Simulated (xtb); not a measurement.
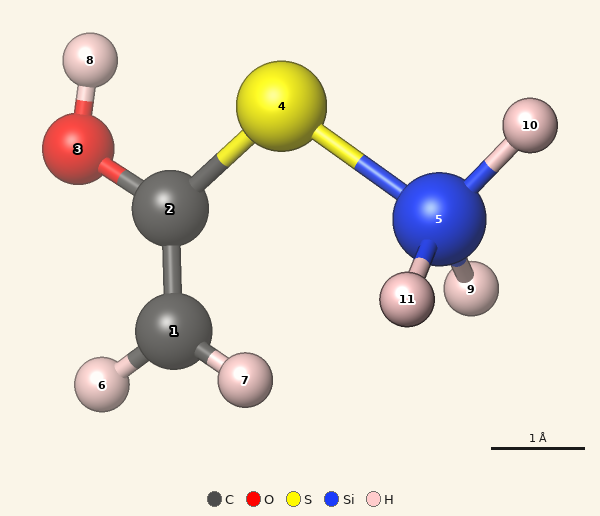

Fig. 1: The structure as given in the input (ball-and-stick view, seen at a tilt; atoms are numbered from 1 in the order of the input). Bond lengths as drawn: C–C 1.33 Å, C–H 1.07 Å, C–O 1.35 Å, C–S 1.78 Å, H–O 0.97 Å, H–Si 1.45 to 1.46 Å and S–Si 2.15 Å.

## Run report: C₂H₆OSSi, energy and gradient calculation

The run: energy and gradient calculation of C₂H₆OSSi. Method and program: GFN2-xTB (xtb 6.7.1).

The geometry was optimised with GFN2-xTB.

The input (struc.xyz)
```
11

C     -1.33323     0.62808    -0.47243
C     -0.07999     1.03932    -0.60737
O      0.24337     2.06668    -1.42165
S      1.32666     0.34064     0.23464
Si     0.66440    -1.55078     1.01277
H     -2.11059     1.11972    -1.02828
H     -1.61003    -0.17418     0.18236
H      1.19276     2.23513    -1.38183
H      0.05588    -2.27690    -0.09195
H      1.91954    -2.12288     1.46854
H     -0.26878    -1.30485     2.10520
```

Command:
```bash
xtb struc.xyz --acc 0.0001 --chrg 0 --grad -P 1 | tee run.log
```

What the program printed
```
* xtb version 6.7.1
   ID    Z sym.   atoms
    1    6 C      1, 2
    2    8 O      3
    3   16 S      4
    4   14 Si     5
    5    1 H      6-11

           -------------------------------------------------
          |                Calculation Setup                |
           -------------------------------------------------

          program call               : xtb struc.xyz --acc 0.0001 --chrg 0 --grad -P 1
          coordinate file            : struc.xyz
          omp threads                :                     1

           -------------------------------------------------
          |                 G F N 2 - x T B                 |
           -------------------------------------------------

      * Hamiltonian:
        H0-scaling (s, p, d)           1.850000    2.230000    2.230000
        zeta-weighting                 0.500000
      * Dispersion:
        s8                             2.700000
        a1                             0.520000
        a2                             5.000000
        s9                             5.000000
      * Repulsion:
        kExp                           1.500000    1.000000
        rExp                           1.000000
      * Coulomb:
        alpha                          2.000000
        third order                    shell-resolved
        anisotropic                    true
        a3                             3.000000
        a5                             4.000000
        cn-shift                       1.200000
        cn-exp                         4.000000
        max-rad                        5.000000

          ...................................................
          :                      SETUP                      :
          :.................................................:
          :  # basis functions                  38          :
          :  # atomic orbitals                  36          :
          :  # shells                           18          :
          :  # electrons                        30          :
          :  max. iterations                   250          :
          :  Hamiltonian                  GFN2-xTB          :
          :  restarted?                      false          :
          :  GBSA solvation                  false          :
          :  PC potential                    false          :
          :  electronic temp.          300.0000000     K    :
          :  accuracy                    0.0001000          :
          :  -> integral cutoff          0.6500000E+02      :
          :  -> integral neglect         0.1000000E-11      :
          :  -> SCF convergence          0.1000000E-09 Eh   :
          :  -> wf. convergence          0.1000000E-07 e    :
          :  Broyden damping             0.4000000          :
          :  net charge                          0          :
          :  unpaired electrons                  0          :
          ...................................................

 iter      E             dE          RMSdq      gap      omega  full diag
   1    -16.4183557 -0.164184E+02  0.802E+00    4.88       0.0  T
   2    -16.5230196 -0.104664E+00  0.353E+00    3.64       1.0  T
   3    -16.5209113  0.210821E-02  0.252E+00    4.30       1.0  T
   4    -16.5400012 -0.190899E-01  0.147E+00    4.09       1.0  T
   5    -16.5425421 -0.254088E-02  0.600E-01    4.06       1.0  T
   6    -16.5423968  0.145357E-03  0.313E-01    4.11       1.0  T
   7    -16.5427086 -0.311851E-03  0.753E-02    4.05       1.0  T
   8    -16.5427091 -0.465710E-06  0.268E-02    4.05       1.1  T
   9    -16.5427108 -0.171884E-05  0.846E-03    4.05       3.6  T
  10    -16.5427109 -0.108799E-06  0.495E-03    4.05       6.1  T
  11    -16.5427109 -0.111936E-07  0.334E-03    4.05       9.0  T
  12    -16.5427109 -0.739153E-08  0.589E-04    4.05      51.2  T
  13    -16.5427109 -0.103729E-08  0.302E-04    4.05      99.8  T
  14    -16.5427109 -0.802522E-10  0.742E-05    4.05     406.2  T
  15    -16.5427109 -0.123599E-10  0.220E-05    4.05    1371.5  T
  16    -16.5427109 -0.133937E-11  0.674E-06    4.05    4475.3  T
  17    -16.5427109 -0.149214E-12  0.148E-06    4.05   20342.5  T
  18    -16.5427109  0.177636E-13  0.358E-07    4.05   84202.3  T
  19    -16.5427109  0.177636E-13  0.119E-07    4.05  100000.0  T
  20    -16.5427109 -0.177636E-13  0.258E-08    4.05  100000.0  T
  21    -16.5427109  0.355271E-13  0.582E-09    4.05  100000.0  T

   *** convergence criteria satisfied after 21 iterations ***

         #    Occupation            Energy/Eh            Energy/eV
      -------------------------------------------------------------
         1        2.0000           -0.7563867             -20.5823
       ...           ...                  ...                  ...
         9        2.0000           -0.4810221             -13.0893
        10        2.0000           -0.4590647             -12.4918
        11        2.0000           -0.4556632             -12.3992
        12        2.0000           -0.4443279             -12.0908
        13        2.0000           -0.4217578             -11.4766
        14        2.0000           -0.4073070             -11.0834
        15        2.0000           -0.3687547             -10.0343 (HOMO)
        16                         -0.2197893              -5.9808 (LUMO)
        17                         -0.2110711              -5.7435
        18                         -0.2066980              -5.6245
        19                         -0.1930293              -5.2526
        20                         -0.1779038              -4.8410
       ...                                ...                  ...
        36                          0.7342530              19.9800
      -------------------------------------------------------------
                  HL-Gap            0.1489654 Eh            4.0536 eV
             Fermi-level           -0.2942720 Eh           -8.0075 eV

 SCC (total)                   0 d,  0 h,  0 min,  0.042 sec
 SCC setup                      ...        0 min,  0.000 sec (  0.282%)
 Dispersion                     ...        0 min,  0.000 sec (  0.157%)
 classical contributions        ...        0 min,  0.000 sec (  0.227%)
 integral evaluation            ...        0 min,  0.002 sec (  4.559%)
 iterations                     ...        0 min,  0.033 sec ( 78.791%)
 molecular gradient             ...        0 min,  0.005 sec ( 12.092%)
 printout                       ...        0 min,  0.002 sec (  3.858%)

         :::::::::::::::::::::::::::::::::::::::::::::::::::::
         ::                     SUMMARY                     ::
         :::::::::::::::::::::::::::::::::::::::::::::::::::::
         :: total energy             -16.379103795768 Eh    ::
         :: gradient norm              0.000025605439 Eh/a0 ::
         :: HOMO-LUMO gap              4.053555633018 eV    ::
         ::.................................................::
         :: SCC energy               -16.542703054022 Eh    ::
         :: -> isotropic ES            0.039068318164 Eh    ::
         :: -> anisotropic ES          0.001382039450 Eh    ::
         :: -> anisotropic XC          0.003322245783 Eh    ::
         :: -> dispersion             -0.007780929484 Eh    ::
         :: repulsion energy           0.163599258255 Eh    ::
         :: add. restraining           0.000000000000 Eh    ::
         :: total charge               0.000000000000 e     ::
         :::::::::::::::::::::::::::::::::::::::::::::::::::::

           -------------------------------------------------
          |                Property Printout                |
           -------------------------------------------------

    * Orbital Energies and Occupations

         #    Occupation            Energy/Eh            Energy/eV
      -------------------------------------------------------------
         1        2.0000           -0.7563867             -20.5823
       ...           ...                  ...                  ...
         3        2.0000           -0.6917262             -18.8228
         4        2.0000           -0.6417351             -17.4625
         5        2.0000           -0.5856366             -15.9360
         6        2.0000           -0.5668743             -15.4254
         7        2.0000           -0.5259241             -14.3111
         8        2.0000           -0.5112918             -13.9130
         9        2.0000           -0.4810221             -13.0893
        10        2.0000           -0.4590647             -12.4918
        11        2.0000           -0.4556632             -12.3992
        12        2.0000           -0.4443279             -12.0908
        13        2.0000           -0.4217578             -11.4766
        14        2.0000           -0.4073070             -11.0834
        15        2.0000           -0.3687547             -10.0343 (HOMO)
        16                         -0.2197893              -5.9808 (LUMO)
        17                         -0.2110711              -5.7435
        18                         -0.2066980              -5.6245
        19                         -0.1930293              -5.2526
        20                         -0.1779038              -4.8410
        21                         -0.0936803              -2.5492
        22                         -0.0778181              -2.1175
        23                         -0.0581479              -1.5823
        24                          0.0114744               0.3122
        25                          0.0304511               0.8286
        26                          0.0429813               1.1696
       ...                                ...                  ...
        36                          0.7342530              19.9800
      -------------------------------------------------------------
                  HL-Gap            0.1489654 Eh            4.0536 eV
             Fermi-level           -0.2942720 Eh           -8.0075 eV

     #   Z          covCN         q      C6AA      α(0)
     1   6 C        2.868    -0.151    31.897     9.258
     2   6 C        2.807     0.185    24.045     8.034
     3   8 O        1.677    -0.376    20.377     6.094
     4  16 S        1.897    -0.357   156.696    21.069
     5  14 Si       3.636     0.488    97.933    18.981
     6   1 H        0.926     0.062     2.181     2.310
     7   1 H        0.926     0.040     2.445     2.445
     8   1 H        0.805     0.320     0.664     1.280
     9   1 H        0.920    -0.069     4.590     3.351
    10   1 H        0.921    -0.072     4.671     3.380
    11   1 H        0.920    -0.070     4.616     3.360

 Mol. C6AA /au·bohr⁶  :       2258.823781
 Mol. C8AA /au·bohr⁸  :      79847.965156
 Mol. α(0) /au        :         79.560087

Wiberg/Mayer (AO) data.
largest (>0.10) Wiberg bond orders for each atom

 ---------------------------------------------------------------------------
     #   Z sym  total        # sym  WBO       # sym  WBO       # sym  WBO
 ---------------------------------------------------------------------------
     1   6 C    3.966 --     2 C    1.804     7 H    0.969     6 H    0.963
                             3 O    0.115
     2   6 C    3.921 --     1 C    1.804     3 O    1.089     4 S    1.008
     3   8 O    2.145 --     2 C    1.089     8 H    0.875     1 C    0.115
     4  16 S    2.181 --     2 C    1.008     5 Si   0.923
     5  14 Si   3.664 --     4 S    0.923    10 H    0.898     9 H    0.893
                            11 H    0.892
     6   1 H    0.996 --     1 C    0.963
     7   1 H    0.998 --     1 C    0.969
     8   1 H    0.898 --     3 O    0.875
     9   1 H    0.995 --     5 Si   0.893
    10   1 H    0.994 --     5 Si   0.898
    11   1 H    0.995 --     5 Si   0.892
 ---------------------------------------------------------------------------

Topologies differ in total number of bonds
Writing topology from bond orders to xtbtopo.mol

molecular dipole:
                 x           y           z       tot (Debye)
 q only:        0.019      -0.720       0.303
   full:       -0.044      -0.870       0.379       2.415
molecular quadrupole (traceless):
                xx          xy          yy          xz          yz          zz
 q only:       -1.413       1.359       2.250      -1.645      -2.261      -0.837
  q+dip:       -0.253       1.356       0.517      -2.160      -0.853      -0.264
   full:       -1.267       1.406       1.954      -1.999      -1.841      -0.687

           -------------------------------------------------
          | TOTAL ENERGY              -16.379103795768 Eh   |
          | GRADIENT NORM               0.000025605439 Eh/α |
          | HOMO-LUMO GAP               4.053555633018 eV   |
           -------------------------------------------------

------------------------------------------------------------------------
------------------------------------------------------------------------
 total:
 *  cpu-time:     0 d,  0 h,  0 min,  0.038 sec
 * ratio c/w:     0.628 speedup
 SCF:
 *  cpu-time:     0 d,  0 h,  0 min,  0.022 sec
 * ratio c/w:     0.511 speedup
```

Standard error
```
normal termination of xtb
```

Results in brief

| quantity | value |
| --- | --- |
| outcome | converged |
| electrons treated | 30 |
| total energy | −16.379104 hartree |
| dispersion energy | −0.007781 hartree |
| basis functions | 38 |
| largest force | 0.001 eV/Å |
| HOMO | −10.03 eV |
| LUMO | −5.98 eV |
| dipole moment | 2.41 D |
| hardware | 1 thread of Intel Xeon @ 2.70GHz, 189 GiB of memory available, shared host |
| peak memory | 0.072 GiB |
